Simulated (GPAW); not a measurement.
# Quasiparticle gap of CdBr2 (2H monolayer) in GPAW, part 2 of 2

Wanted: ground state, empty states, screening and self-energy for CdBr2 (2H monolayer).

GPAW 26.7.0; LDA and many-body steps on it, plane waves. Known limits of the many-body steps: not at the basis limit; no spin-orbit coupling.

So far. Step 3 (Ground state): The gap is direct, at Γ. Step 4 (Empty states on the mesh, 9×9×1 mesh, 296 bands): On this mesh the gap is 2.567 eV.

**5. Screening and self-energy, 9×9×1 mesh, 133 bands, screening to 48 eV**

Now the one-shot GW correction: screening in the RPA, then the self-energy of the levels asked for.

This step: G0W0 on LDA, plane waves, PAW.

Input file run.py:

```python
import json
import numpy as np
from gpaw.mpi import world
from gpaw.response.g0w0 import G0W0

gw = G0W0('full.gpw',
    filename='gw',
    kpts=[0],
    bands=(11, 15),
    ecut=48,
    nbands=133,
    truncation='2D',
    integrate_gamma='sphere',
    q0_correction=True,
    frequencies={'type': 'nonlinear', 'domega0': 0.15, 'omega2': 15.0},
    eta=0.1,
    nblocksmax=True)
gw.calculate()
res = {mode: {k: v for k, v in r.items() if k != 'sigma_eskwn'}
       for mode, r in gw.all_results.items()}

if world.rank == 0:
    with open('result.json', 'w') as f:
        json.dump(res, f, default=lambda x: x.tolist())
```

On the command line:

```console
> mpirun -n 8 gpaw python run.py
```

Numbers of over 12 decimals in the logs are rounded to 6 here.

Log:

```text
Using integrator: PointIntegrator
NonLinearFrequencyDescriptor(from 0.000 to 63.793 eV, 155 points)
Nonperiodic BCs:  [False False  True]
Using integrator: PointIntegrator
NonLinearFrequencyDescriptor(from 0.000 to 63.793 eV, 155 points)
Nonperiodic BCs:  [False False  True]
Applying analytical 2D correction to W:
    Evaluating Gamma point contribution to W on a 17x17x1 grid
  ___  _ _ _
 |   || | | |
 | | || | | |
 |__ ||_____|
 |___|

BZ k-points: Symmetries present (total): 12

  [... matrices ...]
81 k-points: 9 x 9 x 1 Monkhorst-Pack grid
12 k-points in the irreducible part of the Brillouin zone
       k-points in crystal coordinates                weights
   0:     0.00000000    0.00000000    0.00000000          1/81
   1:     0.11111111    0.00000000    0.00000000          6/81
   2:     0.22222222   -0.11111111    0.00000000          6/81
   3:     0.22222222    0.00000000    0.00000000          6/81
   4:     0.33333333   -0.11111111    0.00000000         12/81
   5:     0.33333333    0.00000000    0.00000000          6/81
   6:     0.33333333    0.33333333    0.00000000          2/81
   7:     0.44444444   -0.22222222    0.00000000          6/81
   8:     0.44444444   -0.11111111    0.00000000         12/81
   9:     0.44444444    0.00000000    0.00000000          6/81
          ...
  11:     0.44444444    0.44444444    0.00000000          6/81

Distributing spins, k-points and bands (1 x 1 x 4) over 1 process
Number of blocks: 8

Quasi particle states:
k-points (IBZ indices): [0]
Band range: (11, 15)
  [... matrices ...]
Computational parameters:
Plane wave cut-off: 48 eV
Number of bands: 133
Coulomb cutoff: 2D
Broadening: 0.1 eV

fxc modes: GW
Kernel: RPA
Using full-frequency real axis integration
Summing all q:

Calculating screened Coulomb potential
2D Coulomb truncation
NonLinearFrequencyDescriptor(from 0.000 to 63.793 eV, 155 points)
Removing empty qpoint cache files...

Calculating chi0 body with:
    Ground state adapter containing:
    Number of spins: 1
    Number of kpoints: 81
    Number of irreducible kpoints: 12
    Number of completely occupied states: 13
    Number of partially occupied states: 13
    Occupied states memory: 5.712890625 M / cpu

    Linear response parametrization:
    q_c: [0.0, 0.0, 0.0]
    Number of frequency points: 155
    Planewave cutoff: 48.0
    Number of bands: 133
    Number of planewaves: 125
    Broadening (eta): 0.1
    comm.size: 8
    kncomm.size: 1
    blockcomm.size: 8

    Memory estimate of potentially large arrays:
        chi0_wGG: 4.619360 M / cpu
Integrating chi0 body.

Symmetries of q_c:
    Direct symmetries (Uq -> q): 12
    Indirect symmetries (TUq -> q): 12
In total 24 allowed symmetries.

  [... matrices ...]
12 groups of equivalent kpoints. 85.185185% reduction.

Integral kind: spectral function
Integrating chi0 head and wings.

Symmetries of q_c:
    Direct symmetries (Uq -> q): 12
    Indirect symmetries (TUq -> q): 12
In total 24 allowed symmetries.

  [... matrices ...]
12 groups of equivalent kpoints. 85.185185% reduction.

Integral kind: spectral function wings

Calculating chi0 body with:
    Ground state adapter containing:
    Number of spins: 1
    Number of kpoints: 81
    Number of irreducible kpoints: 12
    Number of completely occupied states: 13
    Number of partially occupied states: 13
    Occupied states memory: 5.712890625 M / cpu

[... the further q-points ...]

Results:
f:      Occupation numbers
eps:     KS-eigenvalues [eV]
vxc:     KS vxc [eV]
exx:     Exact exchange [eV]
sigma:   Self-energies [eV]
dsigma:  Self-energy derivatives
Z:       Renormalization factors
qp:      QP-energies [eV]

k-point 0 (0): (0.000, 0.000, 0.000)                GW
band       f     eps     vxc     exx   sigma  dsigma       Z      qp
                                                                   GW
  11   1.000  -2.868 -17.565 -20.632   2.162  -0.272   0.786  -3.580
  12   1.000  -2.868 -17.565 -20.632   2.162  -0.272   0.786  -3.580
  13   0.000  -0.301 -13.721  -9.536  -2.305  -0.215   0.823   1.246
  14   0.000   2.725 -10.264  -5.835  -2.794  -0.211   0.826   4.075
```

The job ended after 97 s (8 MPI ranks of Arm Neoverse V1, shared host; peak memory 3.4 GiB).

Numbers from this step:

```
G0W0 gap on the points computed              : 4.826 eV
least direct G0W0 gap on the computed points : 4.826 eV
Z at the valence top                         : 0.7861
Z at the conduction bottom                   : 0.8231
starting gap on the mesh                     : 2.567 eV
k of the valence top                         : 0, 0, 0
k of the conduction bottom                   : 0, 0, 0
```

The gap on the mesh goes from 2.57 eV to 4.83 eV, a correction of +2.26 eV.

Limits: finite bands, cutoff and mesh; no spin-orbit coupling. v1 is the top filled band, c1 the lowest empty one. The levels before and after the correction (eV, zero at the valence-band top of each column):

```tsv
	conduction bottom	valence top
Kohn-Sham	2.57	0.00
G0W0	4.83	0.00
```

```tsv
	level	energy (eV)
Kohn-Sham	Γ v2-v1	0.000
Kohn-Sham	Γ c1	2.567
Kohn-Sham	Γ c2	5.593
G0W0	Γ v2-v1	0.000
G0W0	Γ c1	4.826
G0W0	Γ c2	7.655
```

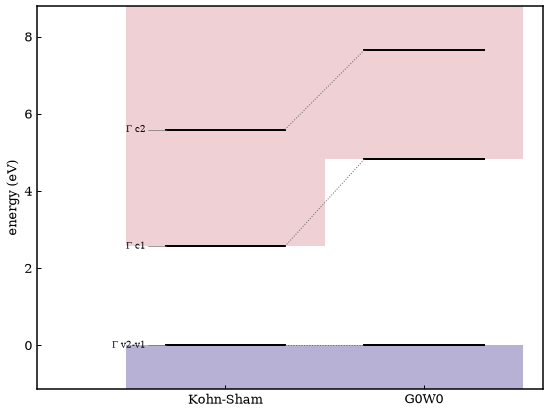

Levels before and after the correction. Shaded: valence and conduction bands.

**6. Where the time went**

Times are wall times on 8 MPI ranks of Arm Neoverse V1, shared host, good to a factor of about two.

```tsv
step	time	share	memory (GiB)
relaxation	38 s	15 %	1.8
ground state	5.4 s	2 %	1.3
empty states on the mesh	2 min	46 %	8.8
screening and self-energy	97 s	38 %	3.4
```

**7. Outcome**

```json
{
 "LDA gap": "2.57 eV, direct",
 "G0W0 gap on the mesh": "4.83 eV",
 "GW settings": "9×9×1 mesh, 133 bands, screening to 48 eV, full frequency, Hilbert transform",
 "known limits": "not at the basis limit; no spin-orbit coupling"
}
```

What this shows: G0W0 moves the gap on the mesh from 2.57 eV to 4.83 eV (+2.26 eV), with Z of 0.79 and 0.82 at the edges. Only 1 of the mesh's irreducible points was corrected, so a valley elsewhere could overtake. Bands and cutoff are finite, so the gap is not at the basis limit. The miss can reach some tenths of an eV and take either sign; the mesh is an error of its own. These stock PAW sets were not made for GW; the filled d or f shell of Br lies in the frozen core, which bears on start and correction. In the G0W0 run levels were corrected at 1 k point alone, so a gap called «on the mesh» is the least over those, and an edge elsewhere would be missed. The many-body steps are scalar-relativistic: spin-orbit coupling is not in them.

[Paths, hosts, dates, memory and timing lines, banners, echoed tables and standing remarks are left out of the program output.]

[Logs are printed without paths, hosts, clocks, repeated set-up lines and the standing remarks that a program may print on its own settings, such as how far it seeks lower states.]

[Runs of the session that timed out or met a known fault of the program may be left out.]

[Hosts, paths, dates, database ids (printed as entryN), source tags and the programs' standing remarks are cut or masked in the printed files.]
